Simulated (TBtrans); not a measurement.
# Eigenchannels: Sn chain with two P atoms in line

The transmission of a Sn chain with two P atoms in line is taken apart here into eigenchannels, independent ways through the junction (PBE in SIESTA and TBtrans, DZP basis). They are numbered by size at each energy, so that one number can stand for different waves at different energies. The atoms stand where they were built, without relaxation. Spin–orbit coupling is left out. Both spins are treated alike.

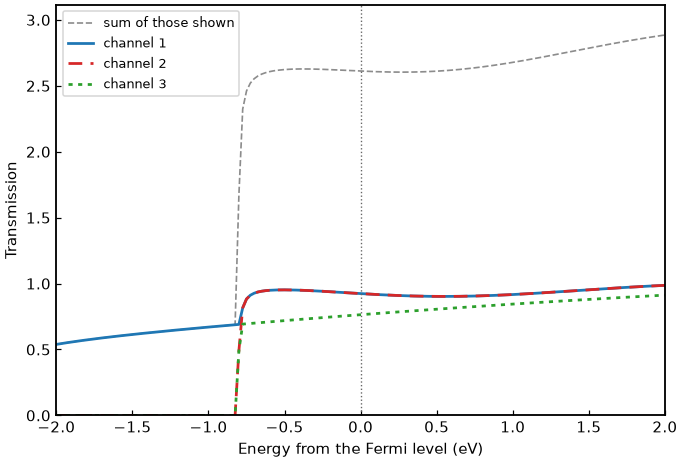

At the Fermi level channel 1, channel 2 and channel 3 pass 0.92, 0.92 and 0.76 of an electron wave for each spin. In this window channel 2 passes more than a tenth only from −0.80 eV on. The leads are straight, evenly spaced chains, which a free chain of such atoms needn't be.

Values given without a source come from calculations.

The run (TBtrans, transmission, PBE, Sn5P, 12 atoms, k-mesh 1×1×2, basis DZP, transverse mesh 1×1) took 2.2 s on 2 MPI ranks of Arm Neoverse V2, shared host. The earlier runs whose files it reads are not counted.
